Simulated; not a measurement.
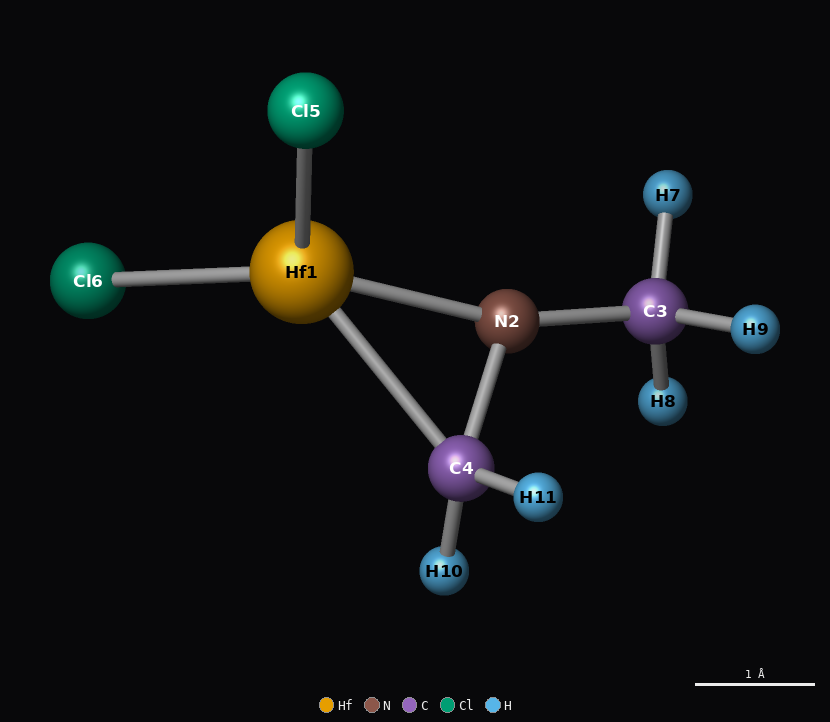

Numbered structure. Charge 0, singlet. The geometry was computed by an optimisation with PBE0-D4/def2-TZVP.

What are the angles N2–Hf1–C4, N2–Hf1–Cl5, C4–Hf1–Cl5, Cl5–Hf1–Cl6, Hf1–N2–C3, Hf1–N2–C4, C3–N2–C4, N2–C3–H7, N2–C3–H8, Hf1–C4–N2, Hf1–C4–H10, N2–C4–H10?

```tsv
angle	degrees
N2–Hf1–C4	42.5
N2–Hf1–Cl5	115.2
C4–Hf1–Cl5	116.5
Cl5–Hf1–Cl6	124.1
Hf1–N2–C3	163.1
Hf1–N2–C4	76.1
C3–N2–C4	120.7
N2–C3–H7	110.1
N2–C3–H8	111.2
Hf1–C4–N2	61.4
Hf1–C4–H10	122.5
N2–C4–H10	113.8
```

A run of the PBE0-D4/def2-TZVP relaxation behind this took 16 s of wall time on one NVIDIA H100 GPU, with 4 threads of AMD EPYC 7R13. Shared host and GPU; development build.
